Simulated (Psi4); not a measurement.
**Single-point calculation of CH2F2**

The run: single-point calculation of CH2F2. Method and program: PBE/def2-TZVP, RKS (Psi4 1.11).

The geometry comes from this level: PBE0-D4/def2-TZVP.

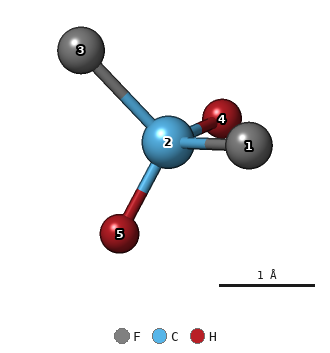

Figure 1. The structure (ball-and-stick view, seen at a tilt; atoms are numbered from 1 in the order of the input). Bond lengths as drawn: C–F 1.35 Å and C–H 1.09 Å.

Results in brief

- outcome: converged
- total energy: −238.851147 hartree
- basis functions: 105
- HOMO: −8.03 eV
- LUMO: 0.94 eV
- dipole moment: 1.72 D
- hardware: 1 thread of AMD EPYC (Zen 3), 24 GiB of memory available, shared host
- wall time: 4.8 s
- peak memory: 0.51 GiB

Input (job.dat)
```
memory 1600 mb

molecule m {
  F     -1.073300     0.191200     0.698300
  C      0.010100    -0.016900    -0.082300
  F      1.090500    -0.179200     0.713200
  H     -0.142700    -0.932900    -0.659500
  H      0.165300     0.864200    -0.711100
  symmetry c1
}

set basis def2-TZVP
set scf_type df
set scf_initial_accelerator ediis

e_tot = energy("pbe")
```

Command:
```bash
psi4 -n 1 job.dat job.out
```

The program's output
```
Psi4 1.11 release

   => Loading Basis Set <=

    Name: DEF2-TZVP
    Role: ORBITAL
    Keyword: BASIS

         ---------------------------------------------------------
                                   SCF
                              RKS Reference
                        1 Threads,   1525 MiB Core
         ---------------------------------------------------------

  ==> Geometry <==

    Molecular point group: c1
    Full point group: C1

    Geometry (in Angstrom), charge = 0, multiplicity = 1:

       Center              X                  Y                   Z               Mass
    ------------   -----------------  -----------------  -----------------  -----------------
         F           -1.082350704635     0.192047042128     0.228271803451    18.998403162730
         C            0.001049295365    -0.016052957872    -0.552328196549    12.000000000000
         F            1.081449295365    -0.178352957872     0.243171803451    18.998403162730
         H           -0.151750704635    -0.932052957872    -1.129528196549     1.007825032230
         H            0.156249295365     0.865047042128    -1.181128196549     1.007825032230

  Running in c1 symmetry.

  Rotational constants: A =      1.66146  B =      0.35522  C =      0.31074 [cm^-1]
  Rotational constants: A =  49809.34438  B =  10649.09100  C =   9315.63596 [MHz]
  Nuclear repulsion =   77.468210530799951

  Charge       = 0
  Multiplicity = 1
  Electrons    = 26
  Nalpha       = 13
  Nbeta        = 13

  ==> Algorithm <==

  SCF Algorithm Type is DF.
  DIIS enabled.
  MOM disabled.
  Fractional occupation disabled.
  Guess Type is SAD.
  Energy threshold   = 1.00e-06
  Density threshold  = 1.00e-06
  Integral threshold = 1.00e-12

  ==> Primary Basis <==

  Basis Set: DEF2-TZVP
    Blend: DEF2-TZVP
    Number of shells: 41
    Number of basis functions: 105
    Number of Cartesian functions: 120
    Spherical Harmonics?: true
    Max angular momentum: 3

  ==> DFT Potential <==

   => LibXC <=

    Version 7.1.2

   => Composite Functional: PBE <=

    PBE GGA Exchange-Correlation Functional

    Deriv               =              1
    GGA                 =           TRUE
    Meta                =          FALSE

    Exchange Hybrid     =          FALSE
    MP2 Hybrid          =          FALSE

   => Exchange Functionals <=

    1.0000     XC_GGA_X_PBE

   => Correlation Functionals <=

    1.0000     XC_GGA_C_PBE

   => LibXC Density Thresholds  <==

    XC_GGA_C_PBE:  1.00E-12
    XC_GGA_X_PBE:  1.00E-15

   => Molecular Quadrature <=

    Radial Scheme          =       TREUTLER
    Pruning Scheme         =           NONE
    Nuclear Scheme         =       TREUTLER

    Blocking Scheme        =         OCTREE
    BS radius alpha        =              1
    Pruning alpha          =              1
    Radial Points          =             75
    Spherical Points       =            302
    Total Points           =         109675
    Total Blocks           =            878
    Max Points             =            256
    Max Functions          =            103
    Weights Tolerance      =       1.00E-15

   => Loading Basis Set <=

    Name: (DEF2-TZVP AUX)
    Role: JKFIT
    Keyword: DF_BASIS_SCF

  ==> Integral Setup <==

  DFHelper Memory: AOs need 0.024 GiB; user supplied 0.836 GiB.
  SCF_SUBTYPE=INCORE selected. In-core MEM_DF algorithm will be used.
  Using in-core AOs.

  ==> MemDFJK: Density-Fitted J/K Matrices <==

    J tasked:                   Yes
    K tasked:                    No
    wK tasked:                   No
    Memory [MiB]:               856
    Algorithm:                 Core
    Schwarz Cutoff:           1E-12
    Mask sparsity (%):       0.7256
    Fitting Condition:        1E-10

   => Auxiliary Basis Set <=

  Basis Set: (DEF2-TZVP AUX)
    Blend: DEF2-UNIVERSAL-JKFIT
    Number of shells: 87
    Number of basis functions: 265
    Number of Cartesian functions: 315
    Spherical Harmonics?: true
    Max angular momentum: 4

  Cached 100.0% of DFT collocation blocks in 0.281 [GiB].

  Minimum eigenvalue in the overlap matrix is 2.3921063757E-03.
  Reciprocal condition number of the overlap matrix is 3.8328360188E-04.
    Using symmetric orthogonalization.

  ==> Pre-Iterations <==

  SCF Guess: Superposition of Atomic Densities via on-the-fly atomic UHF (no occupation information).

   -------------------------
    Irrep   Nso     Nmo
   -------------------------
     A        105     105
   -------------------------
    Total     105     105
   -------------------------

  ==> Iterations <==

                           Total Energy        Delta E     RMS |[F,P]|

   @DF-RKS iter SAD:  -238.54378916106720   -2.38544e+02   0.00000e+00
   @DF-RKS iter   1:  -238.75477115274543   -2.10982e-01   4.61840e-03 EDIIS/DIIS
   @DF-RKS iter   2:  -238.70854891781948    4.62222e-02   5.72350e-03 EDIIS/DIIS
   @DF-RKS iter   3:  -238.84979705851353   -1.41248e-01   5.83349e-04 EDIIS/DIIS
   @DF-RKS iter   4:  -238.85063427622910   -8.37218e-04   3.79618e-04 EDIIS/DIIS
   @DF-RKS iter   5:  -238.85114387058778   -5.09594e-04   2.93781e-05 DIIS
   @DF-RKS iter   6:  -238.85114733232348   -3.46174e-06   5.55057e-06 DIIS
   @DF-RKS iter   7:  -238.85114743660193   -1.04278e-07   6.92106e-07 DIIS
  Energy and wave function converged.

  ==> Post-Iterations <==

   Electrons on quadrature grid:
      Ntotal   =   26.0000234924 ; deviation = 2.349e-05

    Orbital Energies [Eh]
    ---------------------

    Doubly Occupied:

       1A    -24.268289     2A    -24.268276     3A    -10.034804
       4A     -1.158477     5A     -1.102055     6A     -0.642117
       7A     -0.493934     8A     -0.493793     9A     -0.493140
      10A     -0.365785    11A     -0.362633    12A     -0.348824
      13A     -0.295140

    Virtual:

      14A      0.034605    15A      0.050057    16A      0.075527
      17A      0.079883    18A      0.215226    19A      0.223763
      20A      0.238183    21A      0.242403    22A      0.386095
      23A      0.393418    24A      0.449553    25A      0.494007
      26A      0.507831    27A      0.523896    28A      0.663284
      29A      0.670343    30A      0.698029    31A      0.766113
      32A      0.847756    33A      0.849197    34A      0.891083
      35A      0.922325    36A      0.964525    37A      1.315423
      38A      1.341947    39A      1.508462    40A      1.529495
      41A      1.538018    42A      1.688099    43A      1.766969
      44A      1.767687    45A      1.834241    46A      1.854589
      47A      1.984837    48A      2.135826    49A      2.205201
      50A      2.232291    51A      2.277759    52A      2.295043
      53A      2.305207    54A      2.308209    55A      2.516323
      56A      2.602783    57A      2.612574    58A      2.706264
      59A      2.826516    60A      2.890225    61A      2.989403
      62A      3.036531    63A      3.079824    64A      3.090789
      65A      3.208794    66A      3.280840    67A      3.283930
      68A      3.378145    69A      3.571188    70A      3.576679
      71A      3.606887    72A      3.641091    73A      3.721814
      74A      3.755121    75A      4.041807    76A      4.157281
      77A      4.863656    78A      4.948464    79A      6.714750
      80A      6.715773    81A      6.719285    82A      6.725145
      83A      6.732860    84A      6.752274    85A      6.795324
      86A      6.890260    87A      6.944429    88A      7.088267
      89A      7.102155    90A      7.130110    91A      7.214621
      92A      7.355072    93A      8.128623    94A      8.181969
      95A      8.209058    96A      8.230809    97A      8.539168
      98A      8.598348    99A      8.609135   100A      8.737630
     101A      8.789473   102A      8.840901   103A     22.133706
     104A     56.393281   105A     56.562077

    Final Occupation by Irrep:
              A
    DOCC [    13 ]
    NA   [    13 ]
    NB   [    13 ]

  @DF-RKS Final Energy:  -238.85114743660193

   => Energetics <=

    Nuclear Repulsion Energy =             77.4682105307999507
    One-Electron Energy =                -484.8296575370162032
    Two-Electron Energy =                 195.3640339732955056
    DFT Exchange-Correlation Energy =     -26.8537344036811483
    Empirical Dispersion Energy =           0.0000000000000000
    VV10 Nonlocal Energy =                  0.0000000000000000
    Total Energy =                       -238.8511474366019343

Computation Completed

Properties will be evaluated at   0.000000,   0.000000,   0.000000 [a0]

Properties computed using the SCF density matrix

 Multipole Moments:

 ------------------------------------------------------------------------------------
     Multipole            Electronic (a.u.)      Nuclear  (a.u.)        Total (a.u.)
 ------------------------------------------------------------------------------------

 L = 1.  Multiply by 2.5417464519 to convert [e a0] to [Debye]
 Dipole X            :         -0.0037960            0.0050676            0.0012716
 Dipole Y            :          0.0560586           -0.0757344           -0.0196758
 Dipole Z            :          1.9347653           -2.6109082           -0.6761428
 Magnitude           :                                                    0.6764303

 ------------------------------------------------------------------------------------

	total time  =          3 seconds =       0.05 minutes

    Psi4 run time: 0:00:03.47
```

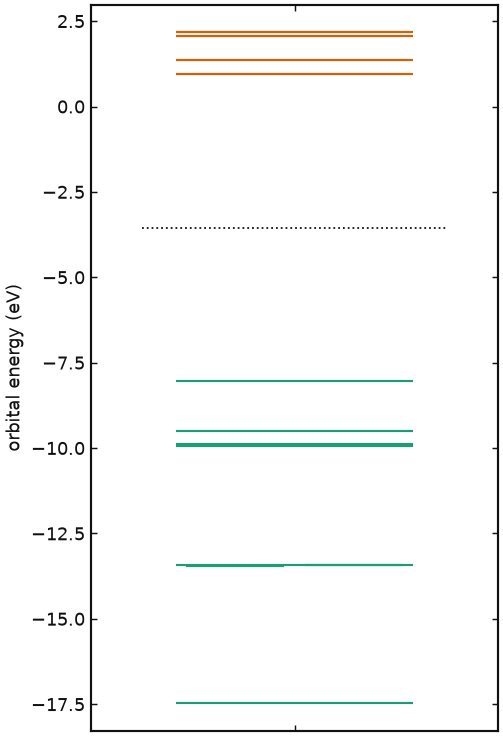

Figure 2. Orbital energies near the frontier; the dotted line parts filled from empty levels, and levels within 0.02 eV of each other stand side by side. Highest filled −8.03 eV, lowest empty 0.94 eV, 8.97 eV apart.
